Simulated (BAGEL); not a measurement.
# BH3O2 (SMILES OBO): HF/6-31G(d) (density fitting with qzvpp-jkfit, spherical functions)

Aim: the energy change on altering one bond length of BH3O2 at HF/6-31G* (density fitting with qzvpp-jkfit, spherical functions), from 2 runs. 

The results are computed with BAGEL 1.2.2.

## (1) The system as given

BH3O2: 6 atoms, total charge 0, spin state singlet. As SMILES, `OBO`. The shape is that of a PBE0-D4/def2-TZVP optimisation. This is one conformer, not always the lowest.

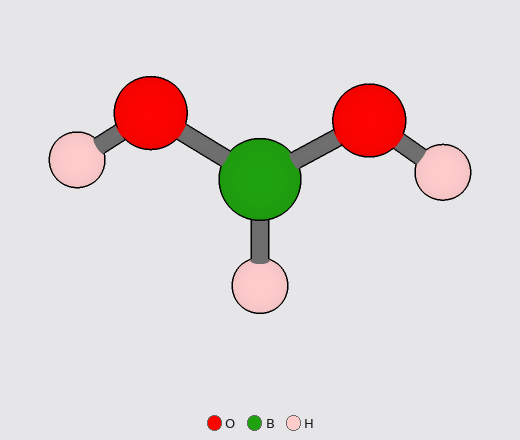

The structure, seen from a chosen angle (oxygen red, boron green, hydrogen pink).

## (2) The energy at HF/6-31G(d) (density fitting with qzvpp-jkfit, spherical functions)

input.json reads:

```json
{ "bagel" : [

{
  "title" : "molecule",
  "basis" : "6-31gs.json",
  "df_basis" : "qzvpp-jkfit",
  "angstrom" : true,
  "geometry" : [
    { "atom" : "O", "xyz" : [      -1.176200,      -0.524500,      -0.251800 ] },
    { "atom" : "B", "xyz" : [       0.049500,       0.028100,      -0.072900 ] },
    { "atom" : "O", "xyz" : [       0.580600,      -0.053800,       1.172500 ] },
    { "atom" : "H", "xyz" : [      -1.494700,      -0.433500,      -1.150600 ] },
    { "atom" : "H", "xyz" : [       0.637800,       0.565600,      -0.976100 ] },
    { "atom" : "H", "xyz" : [       1.445200,       0.354100,       1.232800 ] }
  ]
},

{
  "title" : "hf"
},

{
  "title" : "print",
  "file" : "orbitals.molden",
  "orbitals" : true
}

]}
```

The basis set 6-31G* is read from a file made from the Basis Set Exchange's data (not shown).

On the command line:

```
$ BAGEL_NUM_THREADS=1 BAGEL input.json > input.out
```

The program printed:

```text
* using 1 threads per process

  ===============================================================
  ===============================================================

  *** Geometry ***

  { "atom" : "O", "xyz" : [     -2.222696,     -0.991161,     -0.475833 ] },
  { "atom" : "B", "xyz" : [      0.093541,      0.053101,     -0.137761 ] },
  { "atom" : "O", "xyz" : [      1.097175,     -0.101667,      2.215704 ] },
  { "atom" : "H", "xyz" : [     -2.824574,     -0.819196,     -2.174319 ] },
  { "atom" : "H", "xyz" : [      1.205267,      1.068829,     -1.844562 ] },
  { "atom" : "H", "xyz" : [      2.731032,      0.669152,      2.329654 ] },

  Number of auxiliary basis functions:      283

  Since a DF basis is specified, we compute 2- and 3-index integrals:
    o Being stored without compression. Storage requirement is 0.005 GB

  Number of basis functions:       48
  Number of electrons      :       24

    * METHOD: MOLECULE                             0.05

  *** RHF ***

  === Nuclear Repulsion ===
    66.7052445314

      * DIIS with orbital gradients will be used.

  === RHF iteration (6-31gs.json) ===
      0       -176.00750136          0.03875126           0.01
      1       -176.16404847          0.02374785           0.01
      2       -176.24621722          0.00224738           0.01
      3       -176.24724297          0.00035379           0.01
      4       -176.24726429          0.00007250           0.01
      5       -176.24726578          0.00001223           0.01
      6       -176.24726584          0.00000322           0.01
      7       -176.24726584          0.00000056           0.01
      8       -176.24726584          0.00000018           0.01
      9       -176.24726584          0.00000007           0.01
     10       -176.24726584          0.00000002           0.01
     11       -176.24726584          0.00000000           0.01
    * SCF iteration converged.

    * Permanent dipole moment:
           (   -0.519362,    -0.474444,     0.797558) a.u.

    * METHOD: HF                                   0.12

    * METHOD: PRINT                                0.00

  ===============================================================
```

Run time: 0.34 s. Hardware: 1 thread of Arm Neoverse V2, shared host.

## (3) The distorted shape, same level

job.json reads:

```json
{ "bagel": [

{
  "title": "molecule",
  "basis": "6-31gs.json",
  "df_basis": "qzvpp-jkfit",
  "angstrom": "true",
  "geometry": [
    { "atom": "O", "xyz": [      -1.543939,      -0.690293,      -0.305474 ] },
    { "atom": "B", "xyz": [       0.049500,       0.028100,      -0.072900 ] },
    { "atom": "O", "xyz": [       0.580600,      -0.053800,       1.172500 ] },
    { "atom": "H", "xyz": [      -1.862439,      -0.599293,      -1.204274 ] },
    { "atom": "H", "xyz": [       0.637800,       0.565600,      -0.976100 ] },
    { "atom": "H", "xyz": [       1.445200,       0.354100,       1.232800 ] }
  ]
},

{ "title": "hf" },

{ "title": "print", "file": "orbitals.molden", "orbitals": "true" }

]}
```

The basis set 6-31G* is read from a file made from the Basis Set Exchange's data (not shown).

On the command line:

```
$ BAGEL_NUM_THREADS=1 BAGEL job.json > job.out
```

The program printed:

```text
* using 1 threads per process

  ===============================================================
  ===============================================================

  *** Geometry ***

  { "atom" : "O", "xyz" : [     -2.917622,     -1.304465,     -0.577262 ] },
  { "atom" : "B", "xyz" : [      0.093541,      0.053101,     -0.137761 ] },
  { "atom" : "O", "xyz" : [      1.097175,     -0.101667,      2.215704 ] },
  { "atom" : "H", "xyz" : [     -3.519500,     -1.132500,     -2.275748 ] },
  { "atom" : "H", "xyz" : [      1.205267,      1.068829,     -1.844562 ] },
  { "atom" : "H", "xyz" : [      2.731032,      0.669152,      2.329654 ] },

  Number of auxiliary basis functions:      283

  Since a DF basis is specified, we compute 2- and 3-index integrals:
    o Being stored without compression. Storage requirement is 0.005 GB

  Number of basis functions:       48
  Number of electrons      :       24

    * METHOD: MOLECULE                             0.05

  *** RHF ***

  === Nuclear Repulsion ===
    60.3509635778

      * DIIS with orbital gradients will be used.

  === RHF iteration (6-31gs.json) ===
      0       -175.88792215          0.04166823           0.01
      1       -176.04176114          0.02912247           0.01
      2       -176.17237781          0.00299816           0.01
      3       -176.17426759          0.00112000           0.01
      4       -176.17450735          0.00030010           0.01
      5       -176.17453448          0.00010069           0.01
      6       -176.17453978          0.00004320           0.01
      7       -176.17454093          0.00000851           0.01
      8       -176.17454096          0.00000295           0.01
      9       -176.17454097          0.00000143           0.01
     10       -176.17454097          0.00000032           0.01
     11       -176.17454097          0.00000014           0.01
     12       -176.17454097          0.00000005           0.01
     13       -176.17454097          0.00000001           0.01
     14       -176.17454097          0.00000001           0.01
    * SCF iteration converged.

    * Permanent dipole moment:
           (   -1.199562,    -0.753358,     0.597410) a.u.

    * METHOD: HF                                   0.16

    * METHOD: PRINT                                0.00

  ===============================================================
```

It took 0.38 s on 1 thread of Arm Neoverse V2, shared host.

## (4) Outcome

Level: HF/6-31G* (density fitting with qzvpp-jkfit, spherical functions).

```
                                                         quantity          value
                                        first shape: total energy  -176.24727 Eh
                                       first shape: dipole moment         2.70 D
                                         first shape: HOMO energy      -13.07 eV
                                         first shape: LUMO energy        5.57 eV
                                       first shape: HOMO–LUMO gap       18.65 eV
                                    distorted shape: total energy  -176.17454 Eh
                                   distorted shape: dipole moment         3.91 D
                                     distorted shape: HOMO energy      -12.33 eV
                                     distorted shape: LUMO energy        4.11 eV
                                   distorted shape: HOMO–LUMO gap       16.44 eV
energy change with the O1–B2 bond stretched from 1.356 to 1.763 Å       1.979 eV
```

What this shows: With the O1–B2 bond stretched from 1.356 to 1.763 Å the energy rises by 1.98 eV (191 kJ/mol). The first shape isn't relaxed at this level, so the change isn't measured from a minimum.
